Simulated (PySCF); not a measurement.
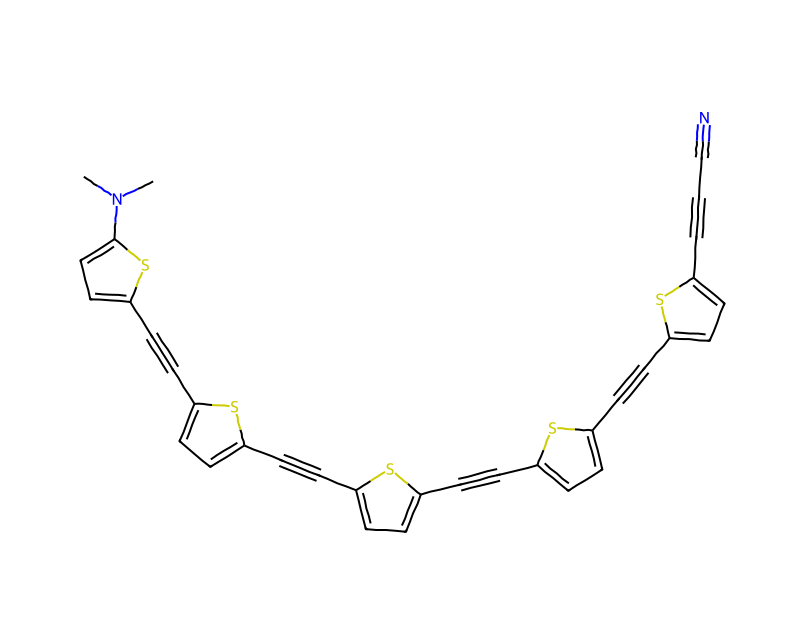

The geometry was computed by an optimisation with GFN2-xTB. No frequency run is at hand to confirm it as a minimum. Level of theory: PBE0/def2-SVP, gas phase (PySCF 2.14.0). Excitations: vertical, linear response.

### Estimate the lowest vertical singlet excitation.

2.04 eV.

### What is the mean static polarisability?

1023.1 bohr³.

### What is the brightest of the 8 lowest singlets?

2.55 eV.

### Estimate the dipole moment.

14.44 D.

Time and hardware: the TDDFT PBE0/def2-SVP run behind this (56 atoms in its input) took 8.9 min (wall time) on 4 threads of Intel Xeon Platinum 8488C, with a peak memory of 3.5 GiB. The host was shared with other jobs, which can slow a run.
